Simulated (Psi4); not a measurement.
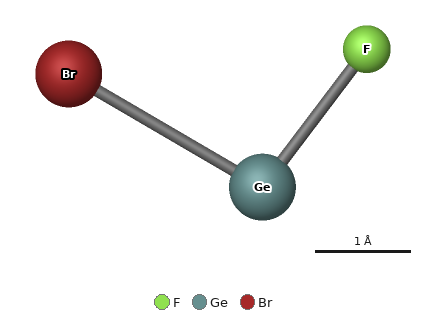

Figure 1. The input geometry (ball-and-stick view, seen on its broad side). Sticks mark near contacts. Bond lengths as drawn: Br–Ge 2.36 Å and F–Ge 1.82 Å.

# Geometry relaxation of GeBrF (part 1 of 3)

The run: geometry relaxation of GeBrF. Method and program: PBE/def2-SVP, RKS, dispersion D4 (Psi4 1.11).

The geometry comes from this level: GFN2-xTB, rattled.

What the program printed:
```
Psi4 1.11 release

gradient() will perform analytic gradient computation.

   => Loading Basis Set <=

    Name: DEF2-SVP
    Role: ORBITAL
    Keyword: BASIS

   => PBE-D4(BJ,EEQ)ATM: Empirical Dispersion <=

        a1 =       0.385750
        a2 =       4.806885
       alp =      16.000000
        s6 =       1.000000
        s8 =       0.959481
        s9 =       1.000000
        ga =       3.000000
        gc =       2.000000
        wf =       6.000000

         ---------------------------------------------------------
                                   SCF
                              RKS Reference
                        2 Threads,   3147 MiB Core
         ---------------------------------------------------------

  ==> Geometry <==

    Molecular point group: c1
    Full point group: Cs

    Geometry (in Angstrom), charge = 0, multiplicity = 1:

       Center              X                  Y                   Z               Mass
    ------------   -----------------  -----------------  -----------------  -----------------
         F           -1.081778534671     1.746632289166    -0.000000000000    18.998403162730
         GE          -1.076780042853    -0.076860235448    -0.000000000000    73.921177761000
         BR           1.269019555370    -0.348482065330     0.000000000000    78.918337600000

  Running in c1 symmetry.

  Rotational constants: A =      0.36755  B =      0.06556  C =      0.05563 [cm^-1]
  Rotational constants: A =  11018.92806  B =   1965.33276  C =   1667.85469 [MHz]
  Nuclear repulsion =  387.491260625135396

  Charge       = 0
  Multiplicity = 1
  Electrons    = 76
  Nalpha       = 38
  Nbeta        = 38

  ==> Algorithm <==

  SCF Algorithm Type is DF.
  DIIS enabled.
  MOM disabled.
  Fractional occupation disabled.
  Guess Type is SAD.
  Energy threshold   = 1.00e-08
  Density threshold  = 1.00e-08
  Integral threshold = 1.00e-12

  ==> Primary Basis <==

  Basis Set: DEF2-SVP
    Blend: DEF2-SVP
    Number of shells: 30
    Number of basis functions: 78
    Number of Cartesian functions: 85
    Spherical Harmonics?: true
    Max angular momentum: 2

  ==> DFT Potential <==

   => LibXC <=

    Version 7.1.2

   => Composite Functional: PBE-D4BJEEQATM <=

    PBE GGA Exchange-Correlation Functional

    Deriv               =              1
    GGA                 =           TRUE
    Meta                =          FALSE

    Exchange Hybrid     =          FALSE
    MP2 Hybrid          =          FALSE

   => Exchange Functionals <=

    1.0000     XC_GGA_X_PBE

   => Correlation Functionals <=

    1.0000     XC_GGA_C_PBE

   => LibXC Density Thresholds  <==

    XC_GGA_C_PBE:  1.00E-12
    XC_GGA_X_PBE:  1.00E-15

   => Molecular Quadrature <=

    Radial Scheme          =       TREUTLER
    Pruning Scheme         =           NONE
    Nuclear Scheme         =       TREUTLER

    Blocking Scheme        =         OCTREE
    BS radius alpha        =              1
    Pruning alpha          =              1
    Radial Points          =             75
    Spherical Points       =            302
    Total Points           =          63768
    Total Blocks           =            538
    Max Points             =            256
    Max Functions          =             76
    Weights Tolerance      =       1.00E-15

   => Loading Basis Set <=

    Name: (DEF2-SVP AUX)
    Role: JKFIT
    Keyword: DF_BASIS_SCF

  ==> Integral Setup <==

  DFHelper Memory: AOs need 0.030 GiB; user supplied 2.207 GiB.
  SCF_SUBTYPE=INCORE selected. In-core MEM_DF algorithm will be used.
  Using in-core AOs.

  ==> MemDFJK: Density-Fitted J/K Matrices <==

    J tasked:                   Yes
    K tasked:                    No
    wK tasked:                   No
    Memory [MiB]:              2260
    Algorithm:                 Core
    Schwarz Cutoff:           1E-12
    Mask sparsity (%):       6.8705
    Fitting Condition:        1E-10

   => Auxiliary Basis Set <=

  Basis Set: (DEF2-SVP AUX)
    Blend: DEF2-UNIVERSAL-JKFIT
    Number of shells: 145
    Number of basis functions: 609
    Number of Cartesian functions: 835
    Spherical Harmonics?: true
    Max angular momentum: 5

  Cached 100.0% of DFT collocation blocks in 0.098 [GiB].

  Minimum eigenvalue in the overlap matrix is 2.0700390706E-02.
  Reciprocal condition number of the overlap matrix is 6.5754626746E-03.
    Using symmetric orthogonalization.

  ==> Pre-Iterations <==

  SCF Guess: Superposition of Atomic Densities via on-the-fly atomic UHF (no occupation information).

   -------------------------
    Irrep   Nso     Nmo
   -------------------------
     A         78      78
   -------------------------
    Total      78      78
   -------------------------

  ==> Iterations <==

                           Total Energy        Delta E     RMS |[F,P]|

   @DF-RKS iter SAD: -4744.77068676254476   -4.74477e+03   0.00000e+00
   @DF-RKS iter   1: -4748.16022612970664   -3.38954e+00   3.49927e-02 DIIS/ADIIS
   @DF-RKS iter   2: -4745.53864087290276    2.62159e+00   6.60590e-02 DIIS/ADIIS
   @DF-RKS iter   3: -4749.57735801328909   -4.03872e+00   8.24748e-03 DIIS/ADIIS
   @DF-RKS iter   4: -4749.60865923486290   -3.13012e-02   3.83525e-03 DIIS/ADIIS
   @DF-RKS iter   5: -4749.63277947826919   -2.41202e-02   1.79789e-03 DIIS/ADIIS
   @DF-RKS iter   6: -4749.64151378708721   -8.73431e-03   3.53447e-04 DIIS/ADIIS
   @DF-RKS iter   7: -4749.64189662401623   -3.82837e-04   1.38216e-04 DIIS/ADIIS
   @DF-RKS iter   8: -4749.64196309505314   -6.64710e-05   1.88425e-05 DIIS
   @DF-RKS iter   9: -4749.64196442781576   -1.33276e-06   2.81267e-06 DIIS
   @DF-RKS iter  10: -4749.64196445749803   -2.96823e-08   5.41569e-07 DIIS
   @DF-RKS iter  11: -4749.64196445797916   -4.81123e-10   1.52418e-07 DIIS
   @DF-RKS iter  12: -4749.64196445804646   -6.73026e-11   9.96742e-09 DIIS
  Energy and wave function converged.

  ==> Post-Iterations <==

   Electrons on quadrature grid:
      Ntotal   =   75.9999730719 ; deviation = -2.693e-05

    Orbital Energies [Eh]
    ---------------------

    Doubly Occupied:

       1A   -480.936596     2A   -397.074261     3A    -61.777614
       4A    -55.706949     5A    -55.705684     6A    -55.704817
       7A    -49.205581     8A    -43.833814     9A    -43.832303
      10A    -43.831492    11A    -24.233573    12A     -8.402586
      13A     -6.279112    14A     -6.274273    15A     -6.271527
      16A     -6.026903    17A     -4.248020    18A     -4.243696
      19A     -4.240711    20A     -2.482124    21A     -2.481113
      22A     -2.479137    23A     -2.475498    24A     -2.475281
      25A     -1.154060    26A     -1.150115    27A     -1.149205
      28A     -1.147809    29A     -1.144393    30A     -1.004776
      31A     -0.703399    32A     -0.474903    33A     -0.357614
      34A     -0.338519    35A     -0.334940    36A     -0.274729
      37A     -0.266629    38A     -0.256652

    Virtual:

      39A     -0.134715    40A     -0.043821    41A     -0.026323
      42A      0.114523    43A      0.239320    44A      0.272150
      45A      0.298925    46A      0.300670    47A      0.326451
      48A      0.335040    49A      0.354938    50A      0.433176
      51A      0.473461    52A      0.493171    53A      0.513513
      54A      0.540439    55A      0.550363    56A      0.660337
      57A      0.667683    58A      0.687752    59A      0.953695
      60A      1.172341    61A      1.187234    62A      1.216852
      63A      1.606358    64A      2.235186    65A      2.252597
      66A      2.264864    67A      2.311643    68A      2.403071
      69A      3.000438    70A      3.003652    71A      3.028736
      72A      3.037041    73A      3.226395    74A      3.308533
      75A      3.309054    76A      3.360263    77A      3.391970
      78A      3.511233

    Final Occupation by Irrep:
              A
    DOCC [    38 ]
    NA   [    38 ]
    NB   [    38 ]

  @DF-RKS Final Energy: -4749.64196445804646

   => Energetics <=

    Nuclear Repulsion Energy =            387.4912606251353964
    One-Electron Energy =               -7388.4126338515361567
    Two-Electron Energy =                2431.2929495125085850
    DFT Exchange-Correlation Energy =    -180.0109542179509674
    Empirical Dispersion Energy =          -0.0025865262043030
    VV10 Nonlocal Energy =                  0.0000000000000000
    Total Energy =                      -4749.6419644580464592

Computation Completed

Properties will be evaluated at   0.000000,   0.000000,   0.000000 [a0]

Properties computed using the SCF density matrix

 Multipole Moments:

 ------------------------------------------------------------------------------------
     Multipole            Electronic (a.u.)      Nuclear  (a.u.)        Total (a.u.)
 ------------------------------------------------------------------------------------

 L = 1.  Multiply by 2.5417464519 to convert [e a0] to [Debye]
 Dipole X            :         -1.0022697            0.4208727           -0.5813970
 Dipole Y            :         -2.6353656            2.0093284           -0.6260372
 Dipole Z            :         -0.0000000           -0.0000000           -0.0000000
 Magnitude           :                                                    0.8543682

 ------------------------------------------------------------------------------------

	total time  =         21 seconds =       0.35 minutes

         ------------------------------------------------------------
                                   SCF GRAD
         ------------------------------------------------------------

  ==> Geometry <==

    Molecular point group: c1
    Full point group: Cs

    Geometry (in Angstrom), charge = 0, multiplicity = 1:

       Center              X                  Y                   Z               Mass
    ------------   -----------------  -----------------  -----------------  -----------------
         F           -1.081778534671     1.746632289166    -0.000000000000    18.998403162730
         GE          -1.076780042853    -0.076860235448    -0.000000000000    73.921177761000
         BR           1.269019555370    -0.348482065330     0.000000000000    78.918337600000

  Nuclear repulsion =  387.491260625135396

  ==> Basis Set <==

  Basis Set: DEF2-SVP
    Blend: DEF2-SVP
    Number of shells: 30
    Number of basis functions: 78
    Number of Cartesian functions: 85
    Spherical Harmonics?: true
    Max angular momentum: 2

  ==> DFJKGrad: Density-Fitted SCF Gradients <==

    Gradient:                    1
    J tasked:                  Yes
    K tasked:                   No
    wK tasked:                  No
    Integrals threads:           2
    Memory [MiB]:             2360
    Schwarz Cutoff:          1E-12
    Fitting Condition:       1E-10

   => Auxiliary Basis Set <=

  Basis Set: (DEF2-SVP AUX)
    Blend: DEF2-UNIVERSAL-JKFIT
    Number of shells: 145
    Number of basis functions: 609
    Number of Cartesian functions: 835
    Spherical Harmonics?: true
    Max angular momentum: 5

   => Molecular Quadrature <=

    Radial Scheme          =       TREUTLER
    Pruning Scheme         =           NONE
    Nuclear Scheme         =       TREUTLER

    Blocking Scheme        =         OCTREE
    BS radius alpha        =              1
    Pruning alpha          =              1
    Radial Points          =             75
    Spherical Points       =            302
    Total Points           =          63768
    Total Blocks           =            538
    Max Points             =            256
    Max Functions          =             76
    Weights Tolerance      =       1.00E-15

  -Total Gradient:
     Atom            X                  Y                   Z
    ------   -----------------  -----------------  -----------------
       1        0.002648098362     0.020743152908     0.000000000010
       2       -0.002173211573    -0.023029046437    -0.000000000012
       3       -0.000536288968     0.002267923190     0.000000000003

	total time  =          5 seconds =       0.08 minutes

    			-----------------------------------------

    			 OPTKING 3.0: for geometry optimizations

    			        with contributions from

    			-----------------------------------------

	                            ===> Fragment 1 <==

	 Z (Atomic Numbers)          Masses                          Geom
	       9.000000            18.998403         -2.04426516  3.30065667 -0.00000000
	      32.000000            73.921178         -2.03481938 -0.14524479 -0.00000000
	      35.000000            78.918338          2.39809941 -0.65853566  0.00000000

	 - Coordinate -           - BOHR/RAD -       - ANG/DEG -
	 R(1,2)           =         3.445914           1.823499
	 R(2,3)           =         4.462537           2.361473
	 B(1,2,3)         =         1.688815          96.761963

	        --- Internal Coordinate Step in ANG or DEG, aJ/ANG or AJ/DEG ---
	-------------------------------------------------------------------------------
	           Coordinate      Previous         Force          Change          New
	           ----------      --------        ------          ------        ------
	               R(1,2)       1.82350       -0.17112       -0.04475       1.77875
	               R(2,3)       2.36147        0.00655        0.00328       2.36475
	             B(1,2,3)      96.76196        0.00073        2.17090      98.93286
	-------------------------------------------------------------------------------

	                                 ==> Convergence Check <==

	Measures of convergence in internal coordinates in au.

	Criteria marked as inactive (o), active & met (*), and active & unmet ( ).

	----------------------------------------------------------------------------------------------~
	   Step    Total Energy     Delta E     Max Force     RMS Force      Max Disp      RMS Disp   ~
	----------------------------------------------------------------------------------------------~
	  Convergence Criteria              o    5.00e-04 *             o             o             o~
	----------------------------------------------------------------------------------------------~
	     1   -4749.64196446   -4.75e+03 o    2.08e-02      1.32e-02 o    8.46e-02 o    5.36e-02 o  ~
	----------------------------------------------------------------------------------------------

Next Geometry in Ang
	Fragment 1 (Ang)

	    F  -1.1018810320   1.7324091066  -0.0000000000
	   Ge  -1.0653845854  -0.0459682995  -0.0000000000
	   Br   1.2777265953  -0.3651508187   0.0000000000

    Structure for next step:
    Molecular point group: c1
    Full point group: Cs

    Geometry (in Angstrom), charge = 0, multiplicity = 1:

    F           -1.108559391558     1.728347836403    -0.000000000000
    GE          -1.072062944960    -0.050029569782    -0.000000000000
    BR           1.271048235766    -0.369212088931     0.000000000000

gradient() will perform analytic gradient computation.

  ==> Geometry <==

    Molecular point group: c1
    Full point group: Cs

    Geometry (in Angstrom), charge = 0, multiplicity = 1:
```

Time and hardware: the Psi4 run behind this (3 atoms in its input) took 1.7 min (wall time) on 2 threads of Intel Xeon at 2.5 GHz (Skylake/Cascade Lake). The command was `psi4 brfge.inp brfge.out -n 2`. The host was shared, so the time is rough.
